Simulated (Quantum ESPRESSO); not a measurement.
**Co K ELNES/XANES of HfCo (Pm-3m) from DFT**

What does one-electron theory with a core hole give for the Co K edge of HfCo (Pm-3m)?

Main program and level: Quantum ESPRESSO 7.5; X-ray absorption near-edge structure, plane-wave PAW LDA, one-electron final states by a Lanczos continued fraction, without spin-orbit coupling.

## (1) Set-up

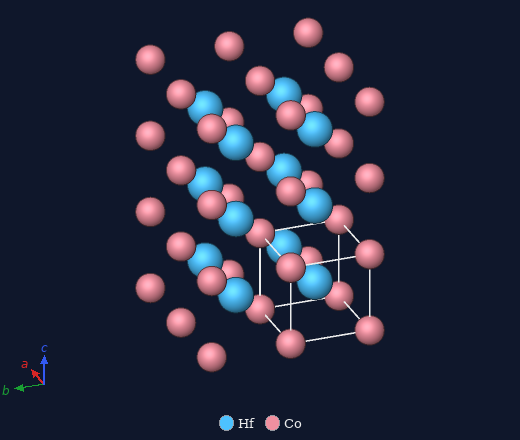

The starting structure, seen from a free direction (hafnium blue, cobalt pink). 2×2×3 cells are drawn. Some periodic images of atoms are drawn too.

## (2) The field without a hole

A plain self-consistent run shows whether there is a gap and which moments survive; both decide the set-up of the core-hole run.

The PAW data sets are made with ld1.x, with reconstruction data.

Contents of scf.in:

```
&control
   calculation='scf', prefix='x', pseudo_dir='../pp', outdir='tmp', tprnfor=.true.
/
&system
   ibrav=0, nat=2, ntyp=2, nbnd=16
   ecutwfc=52, ecutrho=300
   occupations='smearing', smearing='mv', degauss=0.015
   nspin=2
   starting_magnetization(2)=0.33
/
&electrons
   conv_thr=2.0e-08, electron_maxstep=120
   mixing_beta=0.3, mixing_mode='local-TF'
/
ATOMIC_SPECIES
Hf 1.0 Hf.lda-spn-kjpaw.UPF
Co3 1.0 Co.lda-n-kjpaw.UPF
CELL_PARAMETERS angstrom
  3.16400000 0.00000000 0.00000000
  0.00000000 3.16400000 0.00000000
  0.00000000 0.00000000 3.16400000
ATOMIC_POSITIONS crystal
Hf   0.50000000 0.50000000 0.50000000
Co3  0.00000000 0.00000000 0.00000000
K_POINTS automatic
8 8 8 0 0 0
```

Run with:

```
$ OMP_NUM_THREADS=1 mpirun --oversubscribe --bind-to none -np 4 pw.x -nk 4 -in scf.in > scf.out
```

The log of the run:

```text
     [... banner and references ...]
using ibrav=0 with symmetry is DISCOURAGED, use correct ibrav instead

     G-vector sticks info
     --------------------

     Using Slab Decomposition

     bravais-lattice index     =            0
     lattice parameter (alat)  =       5.9791  a.u.
     unit-cell volume          =     213.7500 (a.u.)^3
     number of atoms/cell      =            2
     number of atomic types    =            2
     number of electrons       =        21.00
     number of Kohn-Sham states=           16
     kinetic-energy cutoff     =      52.0000  Ry
     charge density cutoff     =     300.0000  Ry
     scf convergence threshold =      2.0E-08
     mixing beta               =       0.3000
     number of iterations used =            8  local-TF  mixing
     Exchange-correlation= SLA  PZ   NOGX NOGC
                           (   1   1   0   0   0   0   0)

     celldm(1)=   5.979093  celldm(2)=   0.000000  celldm(3)=   0.000000
     celldm(4)=   0.000000  celldm(5)=   0.000000  celldm(6)=   0.000000

     crystal axes: (cart. coord. in units of alat)
               a(1) = (   1.000000   0.000000   0.000000 )
               a(2) = (   0.000000   1.000000   0.000000 )
               a(3) = (   0.000000   0.000000   1.000000 )

     reciprocal axes: (cart. coord. in units 2 pi/alat)
               b(1) = (  1.000000  0.000000  0.000000 )
               b(2) = (  0.000000  1.000000  0.000000 )
               b(3) = (  0.000000  0.000000  1.000000 )

     PseudoPot. #1 for Hf:     Pseudo is Projector augmented-wave + core cor, Zval = 12.0

     PseudoPot. #2 for Co:     Pseudo is Projector augmented-wave + core cor, Zval =  9.0

     atomic species   valence    mass     pseudopotential
     Hf               12.00     1.00000     Hf( 1.00)
     Co3               9.00     1.00000     Co( 1.00)

     Starting magnetic structure
     atomic species   magnetization
     Hf              0.000
     Co3             0.330

     48 Sym. Ops., with inversion, found

   Cartesian axes

     site n.     atom                  positions (alat units)
         1        Hf     tau(   1) = (   0.5000000   0.5000000   0.5000000  )
         2        Co3    tau(   2) = (   0.0000000   0.0000000   0.0000000  )

     number of k points=    35  Marzari-Vanderbilt smearing, width (Ry)=  0.0150
                       cart. coord. in units 2pi/alat
        k(    1) = (   0.0000000   0.0000000   0.0000000), wk =   0.0019531
        k(    2) = (   0.0000000   0.0000000   0.1250000), wk =   0.0117188
        k(    3) = (   0.0000000   0.0000000   0.2500000), wk =   0.0117188
        k(    4) = (   0.0000000   0.0000000   0.3750000), wk =   0.0117188
        k(    5) = (   0.0000000   0.0000000  -0.5000000), wk =   0.0058594
[...]
k(   33) = (   0.3750000   0.3750000  -0.5000000), wk =   0.0234375
        k(   34) = (   0.3750000  -0.5000000  -0.5000000), wk =   0.0117188
        k(   35) = (  -0.5000000  -0.5000000  -0.5000000), wk =   0.0019531

     Dense  grid:    18805 G-vectors     FFT dimensions: (  36,  36,  36)

     Smooth grid:    10827 G-vectors     FFT dimensions: (  27,  27,  27)

     Generating pointlists ...
     new r_m :   0.3572 (alat units)  2.1359 (a.u.) for type    1
     new r_m :   0.3572 (alat units)  2.1359 (a.u.) for type    2

     Initial potential from superposition of free atoms

     starting charge      20.9982, renormalised to      21.0000
     Starting wfcs are   19 randomized atomic wfcs
     Checking if some PAW data can be deallocated...

     per-process dynamical memory:    37.0 Mb

     Self-consistent Calculation

     iteration #  1     ecut=    52.00 Ry     beta= 0.30
     Davidson diagonalization with overlap
     ethr =  1.00E-02,  avg # of iterations =  2.2

     total energy              =    -835.57955480 Ry
[...]
absolute magnetization    =     0.00 Bohr mag/cell

     iteration # 42     ecut=    52.00 Ry     beta= 0.30
     Davidson diagonalization with overlap
     ethr =  6.98E-10,  avg # of iterations =  2.0

     Magnetic moment per site  (integrated on atomic sphere of radius R)
     atom   1 (R=0.357)  charge=  9.3646  magn= -0.0001
     atom   2 (R=0.357)  charge=  8.2325  magn=  0.0002

     End of self-consistent calculation

 ------ SPIN UP ------------

          k = 0.0000 0.0000 0.0000 (  1357 PWs)   bands (ev):

   -47.0770 -15.5378 -15.5378 -15.5378   6.7315  11.1798  11.1798  13.5482
    13.5482  13.5482  15.9647  15.9647  20.0766  20.0766  20.0766  22.5482

          k = 0.0000 0.0000 0.1250 (  1353 PWs)   bands (ev):

   -47.0738 -15.6083 -15.5324 -15.5324   7.0591  11.3244  11.3511  13.5318
    13.5318  13.5922  15.7906  16.0165  19.0234  19.0234  20.0120  21.6210

          k = 0.0000 0.0000 0.2500 (  1346 PWs)   bands (ev):

   -47.0662 -15.7754 -15.5191 -15.5191   7.9649  11.7008  11.7369  13.5043
[...]
k = 0.0000 0.0000 0.3750 (  1354 PWs)   bands (ev):

[...]
k = 0.0000 0.0000-0.5000 (  1342 PWs)   bands (ev):

[...]
k = 0.0000 0.1250 0.1250 (  1349 PWs)   bands (ev):

[...]
k = 0.0000 0.1250-0.5000 (  1362 PWs)   bands (ev):

[...]
k = 0.0000 0.2500-0.5000 (  1360 PWs)   bands (ev):

[...]
k = 0.0000 0.3750-0.5000 (  1346 PWs)   bands (ev):

[...]
k = 0.0000-0.5000-0.5000 (  1356 PWs)   bands (ev):

[...]
k = 0.1250 0.1250-0.5000 (  1352 PWs)   bands (ev):

[...]
k = 0.1250-0.5000-0.5000 (  1368 PWs)   bands (ev):

[...]
k = 0.2500-0.5000-0.5000 (  1360 PWs)   bands (ev):

[...]
k = 0.3750-0.5000-0.5000 (  1352 PWs)   bands (ev):

[...]
k =-0.5000-0.5000-0.5000 (  1376 PWs)   bands (ev):

[...]
------ SPIN DOWN ----------

[...]
k = 0.0000-0.5000-0.5000 (  1356 PWs)   bands (ev):

[...]
k = 0.1250-0.5000-0.5000 (  1368 PWs)   bands (ev):

[...]
k = 0.2500 0.2500 0.3750 (  1358 PWs)   bands (ev):

[...]
k = 0.2500 0.2500-0.5000 (  1356 PWs)   bands (ev):

[...]
k = 0.2500 0.3750 0.3750 (  1353 PWs)   bands (ev):

[...]
k = 0.2500 0.3750-0.5000 (  1362 PWs)   bands (ev):

[...]
k = 0.2500-0.5000-0.5000 (  1360 PWs)   bands (ev):

[...]
k = 0.3750 0.3750 0.3750 (  1361 PWs)   bands (ev):

[...]
k = 0.3750 0.3750-0.5000 (  1372 PWs)   bands (ev):

[...]
k = 0.3750-0.5000-0.5000 (  1352 PWs)   bands (ev):

[...]
13.2057  13.2057  14.2700  14.4393  19.5684  20.0666  21.5168  22.3026

          k =-0.5000-0.5000-0.5000 (  1376 PWs)   bands (ev):

   -47.0140 -15.8879 -15.8879 -15.8879  12.4485  12.4485  12.4485  12.9226
    12.9226  12.9226  14.2738  14.2738  19.3403  21.5475  21.5475  22.7951

     the Fermi energy is    14.8817 ev

!    total energy              =    -835.66287317 Ry
     total all-electron energy =    -32921.308106 Ry
     estimated scf accuracy    <          2.5E-09 Ry
     smearing contrib. (-TS)   =       0.00000801 Ry
     internal energy E=F+TS    =    -835.66288118 Ry

     The total energy is F=E-TS. E is the sum of the following terms:
     one-electron contribution =     -14.71069289 Ry
     hartree contribution      =      26.89023979 Ry
     xc contribution           =     -73.31273985 Ry
     ewald contribution        =    -135.74133070 Ry
     one-center paw contrib.   =    -638.78835754 Ry

     total magnetization       =     0.00 Bohr mag/cell
     absolute magnetization    =     0.00 Bohr mag/cell

     convergence has been achieved in  42 iterations

     Forces acting on atoms (cartesian axes, Ry/au):

     atom    1 type  1   force =     0.00000000    0.00000000    0.00000000
     atom    2 type  2   force =     0.00000000    0.00000000    0.00000000

     Total force =     0.000000     Total SCF correction =     0.000000

     XML data file, charge density, pseudopotentials, collected wavefunctions

=------------------------------------------------------------------------------=
   JOB DONE.
=------------------------------------------------------------------------------=
```

Elapsed: 23 s, on 4 MPI ranks of AMD EPYC 7B13 (Zen 3), shared host; peak memory 0.09 GiB; 89 s of CPU time.

Absorbing atoms carry a label of their own (element plus a letter or digit), as the spectrum program needs them as separate species.

The mesh shows no gap, so the system is treated as a metal and the core electron is put at the Fermi level (neutral cell).

## (3) Spectrum without a core hole, Co atom 2

This cheap baseline ignores the attraction of the hole: it shows the absorber's empty states as they are in the ground state.

The absorber has 8 Hf at 2.74 Å and 6 Co at 3.16 Å (cube and octahedron, as in bcc, site symmetry m-3m).

Contents of xspectra.in:

```
&input_xspectra
   calculation='xanes_dipole', edge='K'
   prefix='x', outdir='tmp', xiabs=2, xe0=14.8817
   xonly_plot=.false., x_save_file='xanes.sav'
   xniter=3000, xcheck_conv=20, xerror=0.005
   xcoordcrys=.false., xepsilon(1)=1, xepsilon(2)=0, xepsilon(3)=0
/
&plot
   xnepoint=413, xemin=-10, xemax=45, terminator=.true., cut_occ_states=.true.
   xgamma=0.4
/
&pseudos
   filecore='../Co.wfc'
/
&cut_occ
   cut_desmooth=0.1, cut_stepl=0.05, cut_stepu=0.05, cut_ierror=1e-5
/
7 7 7 0 0 0
```

Run with:

```
$ OMP_NUM_THREADS=1 mpirun --oversubscribe --bind-to none -np 4 xspectra.x -nk 4 -in xspectra.in > xspectra.out
```

The log of the run:

```text
     [... banner and references ...]
Reading input_file

     calculation: xanes_dipole

     xepsilon  [cartesian coordinates]:   1.000000   0.000000   0.000000

     xonly_plot: FALSE
        => complete calculation: Lanczos + spectrum plot

     filecore (core-wavefunction file): ../Co.wfc

     main plot parameters:
        cut_occ_states: TRUE
        gamma_mode:  constant
        -> using xgamma [eV]:  0.40
        xemin [eV]: -10.00
        xemax [eV]:  45.00
        xnepoint:  413
        xe0 [eV]:  14.881700 (energy zero read in input file)

[...]
Results of STEP 1 successfully written in x_save_file
     x_save_file name:
     ->  xanes.sav
     x_save_file version:  2

     ... End STEP 1 ...

     ... Begin STEP 2 ...

     The spectrum is calculated using the following parameters:
        xe0 [eV]:   14.8817
        the occupied states are elimintate from the spectrum
        xemin [eV]: -10.00
        xemax [eV]:  45.00
        xnepoint:  413
        constant broadening parameter [eV]:    0.400
        Core level energy [eV]:  -7709.
         (from electron binding energy of neutral atoms in X-ray data booklet)

     Cross-section successfully written in xanes.dat

     ... End STEP 2 ...

                                END JOB XSpectra
```

The job ended after 22 s (4 MPI ranks; peak memory 0.1 GiB; 86 s of CPU time).

The core hole lives too briefly for so narrow a line (tabulated full width 1.3 eV). The run keeps xgamma small, and the tables are broadened afterwards: Lorentzian half width 0.67 eV up to 4 eV, rising linearly to 1.75 eV at 25 eV (not a setting of the program: the run's 0.4 eV curve was folded afterwards with a further Lorentzian).

The Co K spectrum, Co atom 2, no core hole (energy from the energy zero of the input (xe0, at the border of filled and empty states); intensity scaled to a mean of 1 over the first 20 eV; folded afterwards to Lorentzian half width 0.67 eV up to 4 eV, rising linearly to 1.75 eV at 25 eV; the points at xe0, where the cut of filled states can leave a spike, are interpolated):

```
E (eV)  intensity
  -2.0       0.11
  -0.5       0.28
   1.0       0.75
   2.5       0.64
   4.0       0.47
   5.5       0.44
   7.0       0.72
   8.5       0.77
  10.0       0.99
  11.5       1.36
  13.0       1.60
  14.5       1.50
  16.0       1.25
  17.5       1.29
  19.0       1.33
  20.5       1.25
  22.0       1.15
  23.5       1.10
  25.0       1.11
  26.5       1.22
  28.0       1.30
  29.5       1.40
  31.0       1.54
```

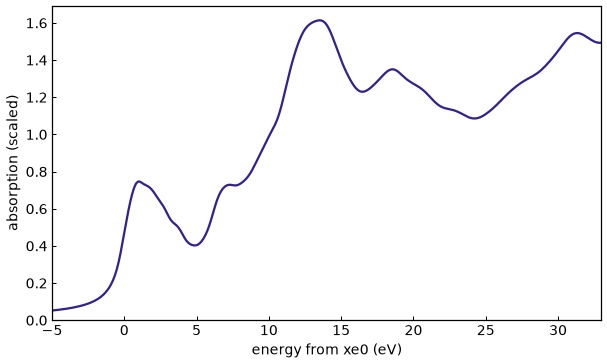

The Co K edge, Co atom 2, no core hole: main maxima at 0.9, 13.5 and 18.6 eV.

Main maxima below 30 eV (height): 0.9 eV (0.75), 13.5 eV (1.61) and 18.6 eV (1.35). A K edge sees empty p states, which here mix into the lowest empty bands, so that weight starts at the zero.

## (4) Reference energy of the supercell

The photon energy needs a difference of total energies, so the cell and mesh of the coming hole run are first run without a hole.

Contents of scf.in:

```
&control
   calculation='scf', prefix='x', pseudo_dir='../pp', outdir='tmp', tprnfor=.true.
/
&system
   ibrav=0, nat=8, ntyp=2, nbnd=58
   ecutwfc=52, ecutrho=300
   occupations='smearing', smearing='mv', degauss=0.015
   nspin=2
   starting_magnetization(2)=0.33
/
&electrons
   conv_thr=8.0e-08, electron_maxstep=120
   mixing_beta=0.3, mixing_mode='local-TF'
/
ATOMIC_SPECIES
Hf 1.0 Hf.lda-spn-kjpaw.UPF
Co 1.0 Co.lda-n-kjpaw.UPF
CELL_PARAMETERS angstrom
  3.16400000 3.16400000 3.16400000
  -3.16400000 3.16400000 -3.16400000
  -3.16400000 -3.16400000 3.16400000
ATOMIC_POSITIONS crystal
Hf   0.50000000 0.00000000 0.00000000
Hf   0.50000000 0.50000000 0.50000000
Hf   0.00000000 0.00000000 0.50000000
Hf   0.00000000 0.50000000 0.00000000
Co   0.00000000 0.00000000 0.00000000
Co   0.00000000 0.50000000 0.50000000
Co   0.50000000 0.00000000 0.50000000
Co   0.50000000 0.50000000 0.00000000
K_POINTS automatic
6 6 6 0 0 0
```

Run with:

```
$ OMP_NUM_THREADS=1 mpirun --oversubscribe --bind-to none -np 4 pw.x -nk 4 -in scf.in > scf.out
```

The log of the run:

```text
     [... banner and references ...]
[banner, memory and clock lines left out]
Found identity + (  0.0000 -0.5000 -0.5000) symmetry
     This is a supercell, fractional translations are disabled
     using ibrav=0 with symmetry is DISCOURAGED, use correct ibrav instead

     G-vector sticks info

     bravais-lattice index     =            0
     lattice parameter (alat)  =      10.3561  a.u.
[...]
atom    2 type  1   force =     0.00000000   -0.00000000   -0.00000000
     atom    3 type  1   force =    -0.00000000   -0.00000000    0.00000000
[...]
atom    7 type  2   force =    -0.00000000    0.00000000    0.00000000
     atom    8 type  2   force =    -0.00000000    0.00000000    0.00000000

     Total force =     0.000000     Total SCF correction =     0.000000

     XML data file, charge density, pseudopotentials, collected wavefunctions
[key lines of the parts left out:]
!    total energy              =   -3342.64956441 Ry
total magnetization       =     1.33 Bohr mag/cell
the Fermi energy is    14.8376 ev
convergence has been achieved in  15 iterations
```

Elapsed: 67 s, on 4 MPI ranks; peak memory 0.25 GiB; 4.4 min of CPU time.

Reference energy: -1791668.835 eV with the cores included.

## (5) The atom with a core hole

The frozen core must hold the hole, so the absorber gets a data set of its own.

Contents of Co.lda-n-kjpaw-1sch.ld1.in:

```
&input
   title='Co', zed=27., rel=1, iswitch=3, dft='PZ',
   config='1s1 2s2 2p6 3s2 3p6 4s2 4p0 3d8'
/
&inputp
   file_pseudopw='Co.lda-n-kjpaw-1sch.UPF', author='',
   lpaw=.true.,
   pseudotype=3,
   lloc=-1,
   rcloc=1.9,
   which_augfun='PSQ',
   rmatch_augfun_nc=.true.,
   nlcc=.true.,
   new_core_ps=.true.,
   rcore=1.2,
   tm=.true.,
   zval=10,
   lgipaw_reconstruction=.true., use_paw_as_gipaw=.true.
/
6
4S  1  0  2.00  0.00  1.30  2.20  0.0
4S  1  0  0.00  6.30  1.30  2.20  0.0
4P  2  1  0.00  0.00  1.30  2.20  0.0
4P  2  1  0.00  6.50  1.30  2.20  0.0
3D  3  2  8.00  0.00  1.30  1.80  0.0
3D  3  2  0.00  -0.20  1.30  1.80  0.0
```

Run with:

```
$ ld1.x < Co.lda-n-kjpaw-1sch.ld1.in > Co.lda-n-kjpaw-1sch.ld1.out
```

The log of the run:

```text
     [... banner and references ...]
PAW data will be used for GIPAW calculation
     --------------------------- All-electron run ----------------------------

     Co
     scalar relativistic calculation

     atomic number is 27.00
     dft =PZ   lsd =0 sic =0 latt =0  beta=0.20 tr2=1.0E-14
     Exchange-correlation= PZ
                           (   1   1   0   0   0   0   0)
     mesh =1193 r(mesh) =  99.89935 a.u. xmin = -7.00 dx = 0.01250
     1 Ry =  13.60569312 eV, c = 137.03599908

     n l     nl                  e(Ry)          e(Ha)          e(eV)
     1 0     1S 1( 1.00)      -579.1588      -289.5794     -7879.8564
     2 0     2S 1( 2.00)       -70.2840       -35.1420      -956.2619
     2 1     2P 1( 6.00)       -61.8724       -30.9362      -841.8174
[...]
final scf error:  3.4E-15 reached in  28 iterations

     Etot =   -2214.241766 Ry,   -1107.120883 Ha,  -30126.293966 eV

     Ekin =    2236.869345 Ry,    1118.434672 Ha,   30434.157860 eV
     Encl =   -5453.098390 Ry,   -2726.549195 Ha,  -74193.183263 eV
     Eh   =    1102.151677 Ry,     551.075838 Ha,   14995.537486 eV
     Exc  =    -100.164397 Ry,     -50.082199 Ha,   -1362.806050 eV

     normalization and overlap integrals

     s(1S/1S) =  1.000000  <r> =   0.0556  <r2> =    0.0042  r(max) =   0.0366
     s(1S/2S) = -0.003564
     s(1S/3S) = -0.001322
     s(1S/4S) = -0.000325
     s(2S/2S) =  1.000000  <r> =   0.2492  <r2> =    0.0732  r(max) =   0.2079
[...]
s(2P/2P) =  1.000000  <r> =   0.2163  <r2> =    0.0574  r(max) =   0.1660
     s(2P/3P) = -0.000627
     s(2P/4P) = -0.000098
     s(3S/3S) =  1.000000  <r> =   0.7520  <r2> =    0.6539  r(max) =   0.6483
[...]
Ekin =    2236.869345 Ry,    1118.434672 Ha,   30434.157860 eV
     Encl =   -5453.098390 Ry,   -2726.549195 Ha,  -74193.183263 eV
     Eh   =    1102.151677 Ry,     551.075838 Ha,   14995.537486 eV
     Exc  =    -100.164397 Ry,     -50.082199 Ha,   -1362.806050 eV

     normalization and overlap integrals

[...]
s(2S/4S) = -0.000186
     s(2P/2P) =  1.000000  <r> =   0.2163  <r2> =    0.0574  r(max) =   0.1660
     s(2P/3P) = -0.000627
     s(2P/4P) = -0.000098
     s(3S/3S) =  1.000000  <r> =   0.7520  <r2> =    0.6539  r(max) =   0.6483
     s(3S/4S) = -0.000108
     s(3P/3P) =  1.000000  <r> =   0.7813  <r2> =    0.7218  r(max) =   0.6483
     s(3P/4P) = -0.000061
     s(4S/4S) =  1.000000  <r> =   2.8256  <r2> =    9.3318  r(max) =   2.2629
     s(4P/4P) =  1.000000  <r> =   4.1975  <r2> =   21.3483  r(max) =   3.1320
     s(3D/3D) =  1.000000  <r> =   1.0042  <r2> =    1.3670  r(max) =   0.6245

     ------------------------ End of All-electron run ------------------------

     ---------------------- Testing the pseudopotential ----------------------

     Co
     scalar relativistic calculation

     atomic number is 27.00   valence charge is 10.00
     dft = SLA  PZ   NOGX NOGC   lsd =0 sic =0 latt =0  beta=0.20 tr2=1.0E-14
     mesh =1193 r(mesh) =  99.89935 xmin = -7.00 dx = 0.01250

     n l     nl             e AE (Ry)        e PS (Ry)    De AE-PS (Ry)
[...]
2 1     4P   1( 0.00)       -0.10259       -0.10259        0.00000
     3 2     3D   1( 8.00)       -0.69535       -0.69535        0.00000

     eps = 6.4E-16  iter =  4

     Etot =   -2214.241766 Ry,   -1107.120883 Ha,  -30126.293966 eV
     Etotps =  -159.232161 Ry,     -79.616081 Ha,   -2166.463922 eV

     Ekin =     150.374438 Ry,      75.187219 Ha,    2045.948462 eV
     Encl =    -284.172852 Ry,    -142.086426 Ha,   -3866.368621 eV
     Ehrt =      74.730643 Ry,      37.365322 Ha,    1016.762199 eV
     Ecxc =    -100.164391 Ry,     -50.082195 Ha,   -1362.805962 eV
     (Ecc =     -14.771914 Ry,      -7.385957 Ha,    -200.982130 eV)

     ---------------------- End of pseudopotential test ----------------------
```

Run time: 1 s. Hardware: 1 MPI rank; peak memory 0.13 GiB.

Removing the core electron and adding it to the valence shell costs the free atom 7718.6 eV.

(Part 1 of 3 ends here.)

[Banner, clock and machine lines of the logs are left out without a mark of their own.]

[Logs are printed without paths, hosts, clocks, repeated set-up lines and the standing remarks that a program may print on its own settings, such as how far it seeks lower states.]

[Hosts, paths, dates, database ids (printed as entryN), source tags and the programs' standing remarks are cut or masked in the printed files.]

[Lists of maxima count a maximum above −3 eV only where it reaches 4 % of the highest in the window and stands out from its surroundings by 2 % of it (1.5 % where it reaches 55 %); shoulders and weaker maxima are passed over, and of the rest the first, up to two pre-edge ones and the few strongest are named.]
